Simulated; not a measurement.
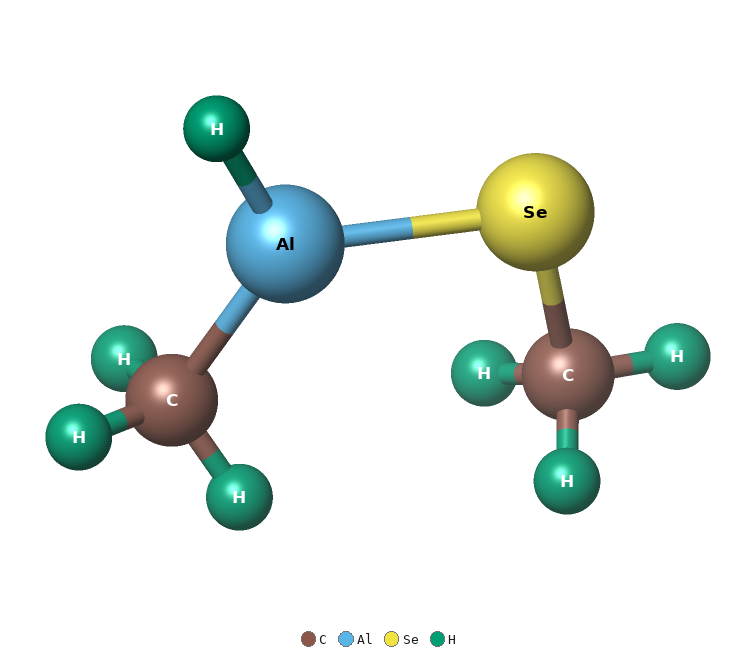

Starting geometry of the run.

The calculation was set up as follows.

```yaml
crystal:
  periodic: [false, false, false]
  atoms:
    - {symbol: C, position_ang: [-1.556025, 0.644429, 0.433020]}
    - {symbol: Al, position_ang: [-0.210184, -0.268834, 1.509112]}
    - {symbol: Se, position_ang: [1.776346, -0.982312, 0.567226]}
    - {symbol: C, position_ang: [1.498373, -0.428356, -1.296747]}
    - {symbol: H, position_ang: [-1.382349, 1.726159, 0.447867]}
    - {symbol: H, position_ang: [-1.544739, 0.329527, -0.613198]}
    - {symbol: H, position_ang: [-2.560747, 0.476779, 0.830629]}
    - {symbol: H, position_ang: [-0.356150, -0.555193, 3.060900]}
    - {symbol: H, position_ang: [1.167772, 0.606136, -1.345579]}
    - {symbol: H, position_ang: [2.460533, -0.524802, -1.795946]}
    - {symbol: H, position_ang: [0.772670, -1.080635, -1.776783]}
basis:
  gaussian: {orbitals: "6-31G*"}
hamiltonian: {xc: {name: BLYP}}
md: {timestep: 1 fs, n_steps: 30, ensemble: nvt_langevin, temperature: 300, initial_velocities: maxwell_boltzmann, friction: 0.01, seed: 267}
```

It was started with:

```sh
dft run in.yaml --threads 4 --pin off --events-out ev --progress --plain --max-ram 10444MiB
```

Result (its end):

```
mean field -74126.71698853 eV, -2724.1066044350 hartree, gradient 2.1e-5 eV, S^2 0.000000; 1 other end points of the search recorded, 0 dependent functions left out
the calculation of the forces begins
reference -74126.71732750 eV, -2724.1066168920 hartree; 33, 33 occupied and 65, 65 virtual orbitals, 1222 factors
md step    30: t =    30.00 fs  T =   159.6 K  F+E_penalty+E_count = -74126.71698853 eV  E_kin = 0.226903 eV  (30 SCF iters)
Total energy: -74126.71732750 eV, -2724.1066168920 hartree
Atom 0 at    -1.489758     0.730255     0.348669 Å, force     1.840424    -0.418625    -0.818001 eV/Å
Atom 1 at    -0.245453    -0.284956     1.536842 Å, force    -0.161680     0.050788    -0.383781 eV/Å
Atom 2 at     1.792693    -1.000917     0.562846 Å, force     0.120288    -0.083452     0.317651 eV/Å
Atom 3 at     1.591205    -0.458355    -1.405705 Å, force    -0.397376     1.140438     1.745155 eV/Å
Atom 4 at    -1.256826     1.786294     0.303428 Å, force     0.438790     0.808017     0.114614 eV/Å
Atom 5 at    -1.396299     0.394811    -0.714925 Å, force    -0.321121    -0.078605     0.500139 eV/Å
Atom 6 at    -2.483251     0.707167     0.687803 Å, force    -1.917465    -0.396039     0.418081 eV/Å
Atom 7 at    -0.605210    -0.724269     3.045047 Å, force     0.178968     0.063243    -0.139392 eV/Å
Atom 8 at     1.093020     0.535529    -1.391541 Å, force     0.105474    -0.584939    -0.428748 eV/Å
Atom 9 at     2.601744    -0.380995    -1.758450 Å, force     0.660549    -0.026184    -0.467439 eV/Å
Atom 10 at     1.029733    -1.264298    -1.818238 Å, force    -0.546849    -0.474644    -0.858280 eV/Å
Dipole moment:    -0.210786     0.225423    -0.337201 e Å
```

Self-consistency was reached.

A run of the calculation behind this (11 atoms in its input) took 37 s (wall time) on 4 threads of Arm Neoverse V1. The host was shared, so the time is rough. The program was a development build.
